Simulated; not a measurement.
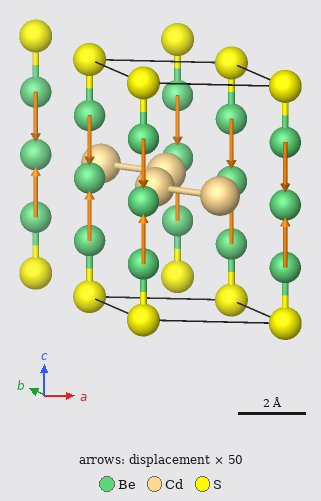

A relaxation of crystalline Be3Cd2S (a generated structure, set up in P6/mmm) (coarse preliminary run). The starting structure is drawn; orange arrows show the displacements (the part carried along by the change of the cell is left out), 50 times their true length.

A ball-and-stick model of the cell of the calculation, repeated 1 × 2 × 1 with one cell outlined, seen slightly off an axis.

Theory: DFT PBE, scalar-relativistic, plane waves, PAW.

Input
```yaml
crystal:
  lattice:
    - [4.28618605, 0.0, 0.0]
    - [-2.14309303, 3.71194601, 0.0]
    - [0.0, 0.0, 7.21049808]
  atoms:
    - { symbol: Be, position: [0.0, 0.0, 0.76377014] }
    - { symbol: Be, position: [0.0, 0.0, 0.23622986] }
    - { symbol: Be, position: [0.0, 0.0, 0.5] }
    - { symbol: Cd, position: [0.33333333, 0.66666667, 0.5] }
    - { symbol: Cd, position: [0.66666667, 0.33333333, 0.5] }
    - { symbol: S, position: [0.0, 0.0, 0.0] }
basis:
  ecutwfc: 420
kpoints:
  mp_grid: { grid: [6, 6, 4] }
hamiltonian:
  xc: pbe
scf:
  occupations: { method: gaussian, width: 0.1 }
  lower_state_search: "off"
output:
  forces: true
  stress: true
  eigenvalues: true
relax:
  adjacent_minimum: "off"
  f_tol: 0.04
  max_steps: 70
  cell: { stress_tol: 0.4 }
```

Run as
```bash
dft run input.yaml --threads 1 --pin off --max-ram 2560MiB --backend cpu --events-out ev --progress --plain --runs-dir out
```

Which element moves most?

Answer. Beryllium: up to 0.031 Å, against 0.000 Å for sulfur.

What happened in the run?

Answer. The largest moves relative to the cell, 0.031 Å, are those of Be1 and Be2. Be2 goes along +c. S and Cd stay in place. The volume changes by +27.2 %, with a = b 4.286 → 4.666 Å (+8.9 %), c 7.210 → 7.743 Å (+7.4 %). Some distances before and after: Cd4–Cd5 2.475 → 2.694 Å, Be1–S6 1.703 → 1.860 Å, Be1–Be3 1.902 → 2.012 Å. The space group stays P6/mmm (No. 191). Over 4 accepted moves (5 points after the start) the energy falls by 240 meV per atom. The largest force component goes from 2.9 to 0.00059 eV/Å. The pressure goes from 17.58 to 0.11 GPa. At 1 point the geometry stayed and the basis and grid were re-selected for the new cell (energy shift of 1.6 meV per atom at most each time).

Limits of the set-up: without a dispersion correction the spacing of layers or molecules that only dispersion holds together is unreliable.

Cost: the PBE cell relaxation behind this (6 atoms in its input) took 29 s of wall time on one thread of Arm Neoverse V2, with a peak memory of 0.42 GiB. The host was shared, so the time is rough. The program was a development build.
